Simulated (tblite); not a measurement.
# Run report: C₇H₁₀FGaO, geometry relaxation (part 1 of 4)

The run: geometry relaxation of C₇H₁₀FGaO. Method and program: GFN2-xTB geometry optimisation, gas phase (tblite 0.8.0).

It belongs to a series of runs on one base structure; here: H on C replaced by allyl.

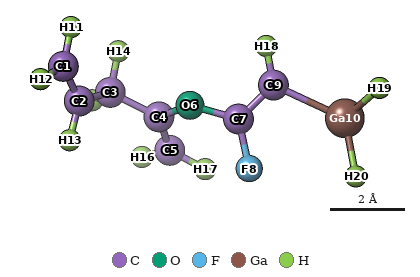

**Figure 1.** The input geometry (ball-and-stick view, seen at a tilt; atoms are numbered from 1 in the order of the input). Sticks mark near contacts. Bond lengths as drawn: C–C 1.32 to 1.48 Å, C–F 1.37 Å, C–Ga 2.14 Å, C–H 1.08 to 1.13 Å, C–O 1.36 to 1.38 Å and Ga–H 1.64 to 1.66 Å.

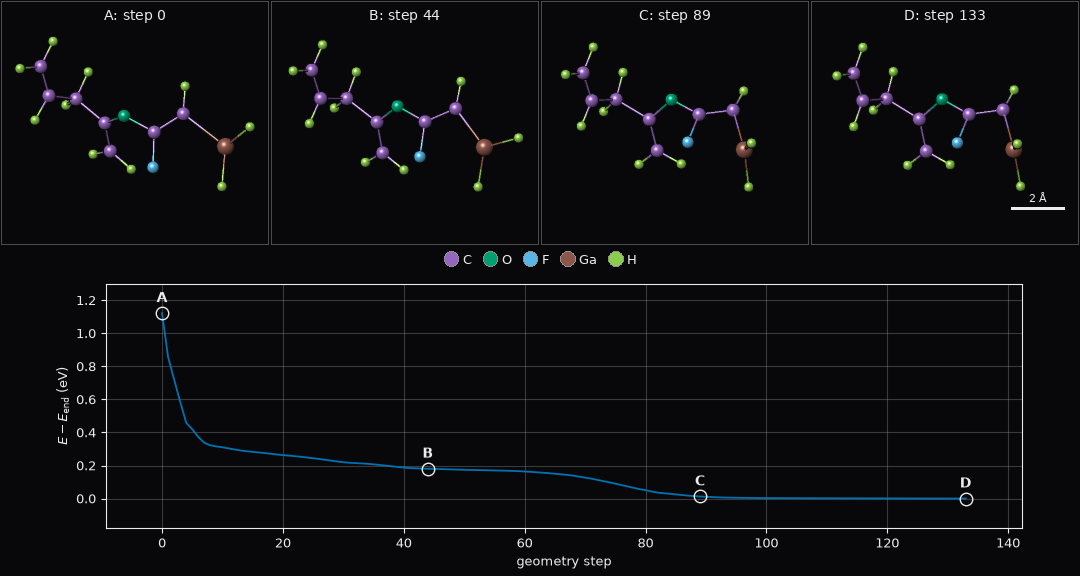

**Figure 2.** Frames of the relaxation (ball-and-stick view, seen at a tilt) above the curves, on which the letters mark them (steps are counted from 0).

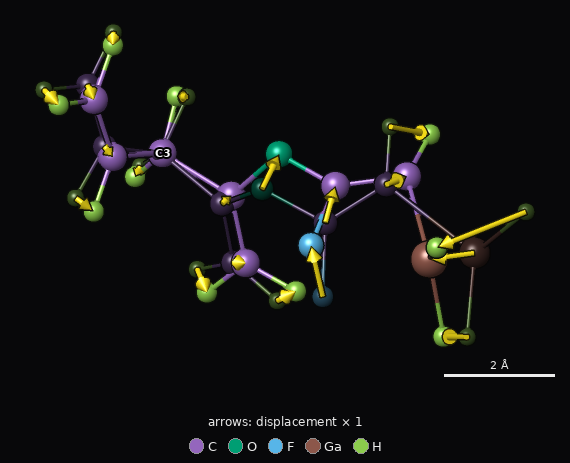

**Figure 3.** Start (faint) and end (solid) with the displacements as yellow arrows, at true length (ball-and-stick view, seen at a tilt). The two geometries are laid on each other by the best rigid fit. The largest move after the best rigid fit is that of H19, 1.85 Å. Largest moves by element: H 1.85 Å, F 1.03 Å, Ga 0.86 Å, O 0.83 Å, C 0.75 Å. Among the contacts that change: C9–Ga10 2.144 → 2.019 Å, C7–F8 1.373 → 1.486 Å, Ga10–H19 1.659 → 1.551 Å, Ga10–H20 1.640 → 1.557 Å. Among the angles that change: Ga10–C9–H18 125.5° → 145.4°, O6–C7–C9 120.2° → 136.8°, H19–Ga10–H20 103.3° → 119.7°. Over 133 geometry steps the energy falls by 1.122 eV. Largest force component: 2.8 eV/Å at the start, 0.009 eV/Å at the end. (Atoms are counted from 1 in the order of the input.)

These pictures come from the run below.

**Input**
```
{"job": {"kind": "relax", "xc": "GFN2-xTB", "basis": "xTB"}, "charge": 0, "multiplicity": 1}
C     -3.086500     1.654300     0.650000
C     -2.689900     0.400800     0.553500
C     -2.036600    -0.193900    -0.628000
C     -0.674600    -0.699600    -0.378100
C     -0.432700    -2.009200    -0.573800
O      0.262700     0.180000     0.072400
C      1.613800    -0.027300     0.228600
F      2.022300    -1.019100     1.085800
C      2.481700     0.719100    -0.431200
Ga     4.497800     0.150700     0.026700
H     -2.992900     2.371500    -0.170600
H     -3.556200     1.940800     1.609200
H     -2.828300    -0.265600     1.437700
H     -1.914600     0.669900    -1.352200
H     -2.628600    -0.955800    -1.141500
H     -1.261600    -2.620700    -0.924300
H      0.558700    -2.414700    -0.397400
H      2.192500     1.506200    -1.107800
H      5.498200     1.463800     0.193500
H      4.969500    -0.840400     1.244600
```

The first line tells a small driver script what to run in tblite; the rest is the geometry in Å.

Command:
```bash
OMP_NUM_THREADS=1 python <driver script> task.json out
```

**What the program printed**
```
step      E/eV     max force
  0    -814.84801    2.889
  1    -815.11225    2.036
  2    -815.24955    1.329
  3    -815.38363    1.088
  4    -815.51108    0.800
  5    -815.55078    0.733
  6    -815.59746    0.628
  7    -815.63261    0.428
  8    -815.64765    0.416
  9    -815.65474    0.221
 10    -815.65981    0.227
 11    -815.66611    0.260
 12    -815.67263    0.223
 13    -815.67908    0.188
 14    -815.68371    0.149
 15    -815.68725    0.143
 16    -815.69068    0.169
 17    -815.69457    0.230
 18    -815.69902    0.229
 19    -815.70340    0.161
 20    -815.70706    0.127
 21    -815.71019    0.121
 22    -815.71336    0.133
 23    -815.71704    0.149
 24    -815.72129    0.135
 25    -815.72580    0.153
 26    -815.73043    0.170
 27    -815.73529    0.173
 28    -815.74053    0.157
 29    -815.74581    0.163
 30    -815.75013    0.153
 31    -815.75307    0.131
 32    -815.75516    0.115
 33    -815.75712    0.097
 34    -815.75956    0.143
 35    -815.76283    0.162
 36    -815.76678    0.202
 37    -815.77104    0.176
 38    -815.77521    0.165
 39    -815.77902    0.138
 40    -815.78252    0.159
 41    -815.78537    0.132
 42    -815.78714    0.082
 43    -815.78831    0.082
 44    -815.78925    0.078
 45    -815.79023    0.096
 46    -815.79145    0.077
 47    -815.79277    0.080
 48    -815.79396    0.087
 49    -815.79485    0.081
 50    -815.79561    0.074
 51    -815.79640    0.054
 52    -815.79745    0.068
 53    -815.79805    0.069
 54    -815.79879    0.061
 55    -815.79957    0.063
 56    -815.80053    0.064
 57    -815.80151    0.080
 58    -815.80260    0.079
 59    -815.80398    0.086
 60    -815.80595    0.113
 61    -815.80838    0.126
 62    -815.81091    0.126
 63    -815.81345    0.137
 64    -815.81624    0.125
 65    -815.81941    0.156
 66    -815.82252    0.228
 67    -815.82641    0.208
 68    -815.83096    0.218
 69    -815.83749    0.193
 70    -815.84294    0.240
 71    -815.84921    0.240
 72    -815.85652    0.220
 73    -815.86366    0.190
 74    -815.87168    0.176
 75    -815.87984    0.209
 76    -815.88786    0.295
 77    -815.89609    0.226
 78    -815.90393    0.259
 79    -815.91276    0.182
 80    -815.91895    0.167
 81    -815.92694    0.184
 82    -815.93382    0.147
 83    -815.93781    0.128
 84    -815.94090    0.200
 85    -815.94477    0.136
 86    -815.94926    0.100
 87    -815.95214    0.162
 88    -815.95508    0.133
 89    -815.95735    0.118
 90    -815.95929    0.095
 91    -815.96103    0.095
 92    -815.96264    0.087
 93    -815.96385    0.056
 94    -815.96461    0.062
 95    -815.96521    0.062
 96    -815.96585    0.061
 97    -815.96646    0.052
 98    -815.96685    0.033
 99    -815.96705    0.026
100    -815.96721    0.039
101    -815.96739    0.043
102    -815.96757    0.032
103    -815.96768    0.018
104    -815.96775    0.017
105    -815.96780    0.017
106    -815.96788    0.021
107    -815.96796    0.022
108    -815.96804    0.022
109    -815.96810    0.019
110    -815.96815    0.014
111    -815.96820    0.016
112    -815.96825    0.026
113    -815.96831    0.031
114    -815.96838    0.024
115    -815.96845    0.016
116    -815.96852    0.015
117    -815.96858    0.020
118    -815.96865    0.025
119    -815.96874    0.018
120    -815.96885    0.021
121    -815.96896    0.028
122    -815.96907    0.028
123    -815.96918    0.025
124    -815.96928    0.019
125    -815.96935    0.021
126    -815.96941    0.021
127    -815.96950    0.025
128    -815.96960    0.025
129    -815.96970    0.018
130    -815.96977    0.017
131    -815.96982    0.016
132    -815.96987    0.012
133    -815.96991    0.010
```

**Trajectory as extended XYZ (Å, eV, eV/Å), 41 of the 134 frames kept, from step=0 to step=133**
```
20
Properties=species:S:1:pos:R:3:forces:R:3 step=0 energy=-814.84801
C    -3.0865    1.6543    0.6500   -0.4060   0.1700   0.6240
C    -2.6899    0.4008    0.5535   -0.3780  -0.5970   1.2760
C    -2.0366   -0.1939   -0.6280    0.0850   2.0020  -1.5600
C    -0.6746   -0.6996   -0.3781    0.7240  -2.7920   0.1560
C    -0.4327   -2.0092   -0.5738    0.0060   0.7900   0.1010
O     0.2627    0.1800    0.0724    0.6130   0.7330   0.6890
C     1.6138   -0.0273    0.2286   -1.4600   0.1950  -0.9730
F     2.0223   -1.0191    1.0858   -0.0580   0.4150  -0.4200
C     2.4817    0.7191   -0.4312    1.7380  -0.7970   0.4130
Ga    4.4978    0.1507    0.0267   -0.7740   0.8300   1.1740
H    -2.9929    2.3715   -0.1706   -0.0930  -0.2900   0.5790
H    -3.5562    1.9408    1.6092    0.3290   0.2670  -0.9500
H    -2.8283   -0.2656    1.4377    0.1630   0.4420  -0.8090
H    -1.9146    0.6699   -1.3522   -0.2010  -0.7050   0.3430
H    -2.6286   -0.9558   -1.1415    0.0170   0.0370   0.3380
H    -1.2616   -2.6207   -0.9243    0.7150  -0.0200   0.1840
H     0.5587   -2.4147   -0.3974   -0.4540  -0.1850  -0.1730
H     2.1925    1.5062   -1.1078   -0.2470  -0.0780   0.0140
H     5.4982    1.4638    0.1935   -0.0910  -0.2740  -0.4450
H     4.9695   -0.8404    1.2446   -0.2280  -0.1410  -0.5610
20
Properties=species:S:1:pos:R:3:forces:R:3 step=3 energy=-815.38363
C    -3.0973    1.6438    0.6691   -0.0540   0.1800  -0.0660
C    -2.6967    0.3981    0.5732    0.3170  -0.2810  -0.3400
C    -2.0244   -0.1448   -0.6572    0.1270  -0.3460   0.4380
C    -0.6653   -0.7400   -0.3604   -0.0250  -0.0430  -0.0160
C    -0.4187   -2.0244   -0.5754   -0.0440   0.7590   0.1770
O     0.2640    0.1976    0.0990   -0.1970  -0.0650  -0.0810
C     1.5785   -0.0073    0.1712    0.2370  -0.1790   0.0660
F     2.0132   -0.9957    1.0588   -0.2030   0.1440  -0.2880
C     2.5474    0.6827   -0.4189   -0.3090   0.3010  -0.4710
Ga    4.4524    0.2025    0.1073   -0.2360   0.4300   0.9710
H    -2.9983    2.3534   -0.1356   -0.0010   0.0160   0.0630
H    -3.5500    1.9676    1.5766   -0.2460   0.3900   0.2720
H    -2.8214   -0.2623    1.4138    0.0570  -0.2570   0.0030
H    -1.9190    0.6648   -1.3605    0.1030   0.3120  -0.3420
H    -2.6243   -0.9413   -1.1199    0.0440   0.2310   0.1780
H    -1.2244   -2.6291   -0.9172   -0.0040  -0.4250  -0.1240
H     0.5435   -2.4342   -0.4044    0.4090  -0.4570   0.0570
H     2.1913    1.4835   -1.0927    0.3720  -0.4040   0.2570
H     5.4910    1.4457    0.1636   -0.1140  -0.1690  -0.3480
H     4.9532   -0.8498    1.2068   -0.2330  -0.1370  -0.4060
20
Properties=species:S:1:pos:R:3:forces:R:3 step=7 energy=-815.63261
C    -3.1091    1.6419    0.6902   -0.0240   0.3180   0.0300
C    -2.6768    0.4022    0.5776    0.0300   0.0310   0.1010
C    -2.0001   -0.1278   -0.6525   -0.0490   0.0140   0.1020
C    -0.6549   -0.7395   -0.3514   -0.0360  -0.0690  -0.1490
C    -0.3950   -2.0192   -0.5624    0.0930  -0.3200  -0.0280
O     0.2594    0.2074    0.0926   -0.1190  -0.0050  -0.1520
C     1.5707   -0.0099    0.1478    0.0990   0.2520  -0.1180
F     1.9837   -0.9871    1.0177    0.0560  -0.3370   0.2580
C     2.5446    0.6660   -0.4466    0.0400   0.0480   0.1630
Ga    4.3775    0.3066    0.3063   -0.2680   0.0670  -0.0560
H    -2.9981    2.3542   -0.1180    0.0100  -0.0940   0.1060
H    -3.5788    2.0293    1.5847    0.0330  -0.1730  -0.1350
H    -2.8033   -0.3025    1.3918    0.0700   0.0250  -0.0820
H    -1.9005    0.6780   -1.3875    0.1180  -0.0620   0.1150
H    -2.6224   -0.9109   -1.0868   -0.0350  -0.0330  -0.0440
H    -1.1746   -2.6751   -0.9205    0.1310   0.1290   0.0570
H     0.5634   -2.4916   -0.4020   -0.0840   0.1870   0.0590
H     2.2355    1.4664   -1.0980    0.0390   0.1730  -0.2330
H     5.4711    1.4146    0.0872    0.0100   0.0810  -0.0630
H     4.9026   -0.8923    1.1268   -0.1140  -0.2330   0.0670
20
Properties=species:S:1:pos:R:3:forces:R:3 step=10 energy=-815.65981
C    -3.1069    1.6528    0.6941    0.0520  -0.0560   0.0080
C    -2.6723    0.4120    0.5853    0.0700  -0.0620  -0.0560
C    -2.0012   -0.1285   -0.6457    0.0230  -0.0330  -0.0130
C    -0.6543   -0.7473   -0.3631   -0.0260  -0.0390   0.0240
C    -0.3885   -2.0286   -0.5607   -0.0060   0.0450  -0.0080
O     0.2579    0.2053    0.0755    0.0040  -0.0570  -0.0670
C     1.5697   -0.0037    0.1506    0.0410   0.0340  -0.0700
F     1.9820   -1.0052    1.0264   -0.0340   0.1890  -0.1210
C     2.5405    0.6786   -0.4440   -0.0710   0.0780   0.1220
Ga    4.3533    0.3202    0.3279    0.0190  -0.0760  -0.0090
H    -2.9958    2.3547   -0.1157    0.0200   0.0460   0.0110
H    -3.5845    2.0246    1.5837   -0.0290  -0.0410   0.0070
H    -2.7954   -0.3066    1.3856    0.0260   0.0800   0.0280
H    -1.8870    0.6740   -1.3794    0.0620  -0.0030   0.0560
H    -2.6259   -0.9094   -1.0865   -0.0350   0.0390   0.0230
H    -1.1638   -2.6762   -0.9191   -0.0390  -0.0830  -0.0120
H     0.5678   -2.4858   -0.3947    0.1160   0.0540   0.0630
H     2.2473    1.4783   -1.1181    0.0280  -0.0620   0.0200
H     5.4678    1.4174    0.0729   -0.0620  -0.0010  -0.0010
H     4.8840   -0.9160    1.1219   -0.1600  -0.0530  -0.0060
20
Properties=species:S:1:pos:R:3:forces:R:3 step=13 energy=-815.67908
C    -3.0944    1.6521    0.6967   -0.0450   0.0180  -0.0150
C    -2.6578    0.4141    0.5836    0.0070  -0.0580   0.0560
C    -1.9972   -0.1352   -0.6418    0.0480   0.0260  -0.1080
C    -0.6584   -0.7620   -0.3687    0.0730   0.0150   0.0500
C    -0.3815   -2.0391   -0.5620    0.0200  -0.0650   0.0190
O     0.2543    0.1958    0.0482   -0.0060   0.1260  -0.0360
C     1.5656    0.0082    0.1377   -0.0780  -0.0430   0.0010
F     1.9763   -0.9879    1.0158    0.0060   0.0780   0.0100
C     2.5384    0.7106   -0.4215   -0.0300   0.0080  -0.0560
Ga    4.3349    0.3170    0.3407    0.1790  -0.0540   0.0200
H    -2.9902    2.3605   -0.1066    0.0370   0.0660  -0.0370
H    -3.5923    2.0095    1.5804    0.0150  -0.0140   0.0470
H    -2.7832   -0.2947    1.3869    0.0090  -0.0470   0.1240
H    -1.8629    0.6716   -1.3634    0.0110   0.0410  -0.0660
H    -2.6365   -0.9011   -1.0829   -0.0520  -0.0080  -0.0230
H    -1.1572   -2.6906   -0.9175    0.0750  -0.1120   0.0330
H     0.5883   -2.4667   -0.3773   -0.0290  -0.0220  -0.0320
H     2.2609    1.4773   -1.1311   -0.0290   0.1170  -0.0110
H     5.4523    1.4188    0.0620   -0.0790  -0.1030   0.0540
H     4.8354   -0.9475    1.1180   -0.1320   0.0300  -0.0320
20
Properties=species:S:1:pos:R:3:forces:R:3 step=17 energy=-815.69457
C    -3.0909    1.6496    0.6958    0.0210  -0.0330   0.0220
C    -2.6456    0.4114    0.5896   -0.0080   0.0250  -0.0360
C    -1.9908   -0.1372   -0.6479   -0.0550   0.0010   0.0680
C    -0.6552   -0.7723   -0.3717   -0.0450   0.0220  -0.0780
C    -0.3722   -2.0513   -0.5559    0.0130   0.0660   0.0360
O     0.2480    0.2068    0.0187    0.0260  -0.0550  -0.0140
C     1.5576    0.0235    0.1225    0.0700   0.0910   0.0150
F     1.9705   -0.9624    1.0133   -0.0420   0.0390   0.0090
C     2.5359    0.7356   -0.4172    0.0150  -0.0170  -0.0830
Ga    4.3355    0.3084    0.3510   -0.2090  -0.0150  -0.0950
H    -2.9794    2.3712   -0.0998   -0.0070  -0.0740   0.0420
H    -3.5929    1.9958    1.5838    0.0420   0.0150  -0.0020
H    -2.7689   -0.2917    1.4055    0.0350   0.0350  -0.0760
H    -1.8425    0.6759   -1.3644   -0.0490  -0.0530   0.0160
H    -2.6501   -0.8916   -1.0851    0.0500   0.0350  -0.0290
H    -1.1329   -2.7246   -0.9064    0.0500  -0.0110   0.0700
H     0.6028   -2.4622   -0.3700    0.0350  -0.0560  -0.0140
H     2.2666    1.4987   -1.1385   -0.0110   0.0500   0.0620
H     5.4298    1.3996    0.0641    0.1000  -0.0150   0.0550
H     4.7696   -0.9724    1.1098   -0.0290  -0.0490   0.0340
20
Properties=species:S:1:pos:R:3:forces:R:3 step=20 energy=-815.70706
C    -3.0870    1.6447    0.6982    0.0500   0.0170   0.0630
C    -2.6375    0.4099    0.5923    0.0220  -0.0380  -0.0440
C    -1.9923   -0.1377   -0.6479    0.0590  -0.0400  -0.0560
C    -0.6552   -0.7761   -0.3850    0.0690  -0.0090   0.0410
C    -0.3607   -2.0562   -0.5441    0.0400  -0.0050  -0.0260
O     0.2462    0.2148   -0.0101    0.0100  -0.0010  -0.0040
C     1.5561    0.0497    0.1124   -0.0460  -0.0610  -0.0080
F     1.9603   -0.9329    1.0168   -0.0200   0.0910  -0.0870
C     2.5360    0.7553   -0.4326   -0.1090   0.0170  -0.0120
Ga    4.3114    0.2931    0.3382   -0.0430  -0.0320   0.0310
H    -2.9701    2.3699   -0.0896   -0.0370  -0.0270  -0.0410
H    -3.5833    1.9850    1.5887    0.0000   0.0620   0.0630
H    -2.7508   -0.2858    1.4144    0.0150  -0.0250  -0.0770
H    -1.8354    0.6726   -1.3660   -0.0760  -0.0070   0.0440
H    -2.6556   -0.8802   -1.0950    0.0130  -0.0430  -0.0040
H    -1.1004   -2.7582   -0.8815   -0.0750   0.0650   0.0590
H     0.6175   -2.4670   -0.3687    0.0540   0.0680   0.0290
H     2.2657    1.5339   -1.1349   -0.0110   0.0170  -0.0150
H     5.4259    1.3745    0.0821    0.0990  -0.0470   0.0530
H     4.7041   -0.9985    1.1095   -0.0140  -0.0020  -0.0100
```

Cost: the GFN2-xTB geometry optimisation behind this (20 atoms in its input) took 2 s of wall time on one thread of Arm Neoverse N1, with a peak memory of 0.18 GiB. The host was shared, so the time is rough.
